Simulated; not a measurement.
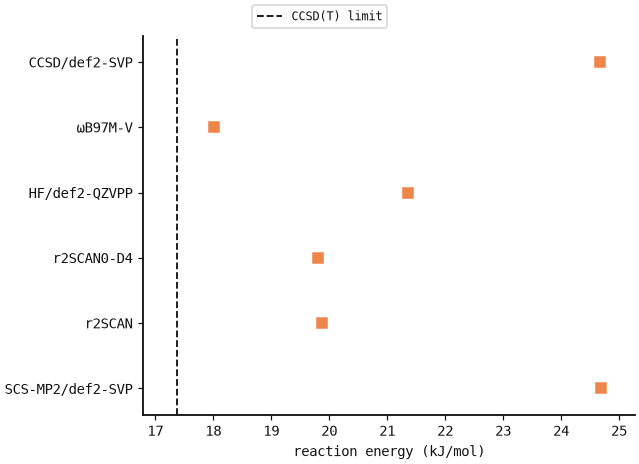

Electronic reaction energy of CH₉AlNPSi (C[SiH2]N[PH][AlH2]) + CH₆BN (BNC) → C₂H₁₀BNSi (BN(C)[SiH2]C) + AlPNH₅ (N[PH][AlH2]) (SMILES in brackets) at several levels (functionals in def2-TZVPP unless a basis is named), isolated molecules at PBE0-D4 triple-zeta geometries, minima by their frequencies, no zero-point or thermal terms. The line is frozen-core CCSD(T) at the basis limit (MP2 extrapolated from triple and quadruple zeta, plus CCSD(T) less MP2 in a smaller set). No dispersion term is added to r2SCAN. The distance of CCSD/def2-SVP and SCS-MP2/def2-SVP to the limit includes basis error.

> What do zero-point energy and temperature add?

Zero-point change −0.6 kJ/mol; at 298.15 K and 1 bar the CCSD(T) limit plus thermal terms gives an enthalpy of reaction of 16.1 and a free energy of 18.2 kJ/mol (harmonic PBE0-D4 modes, ideal gas).

> Which level comes closest to the line (CCSD(T) limit), and which misses most?

Closest ωB97M-V (18.0 kJ/mol), against 17.4 kJ/mol; farthest SCS-MP2/def2-SVP (24.7 kJ/mol).

Note: one conformer of each flexible molecule.
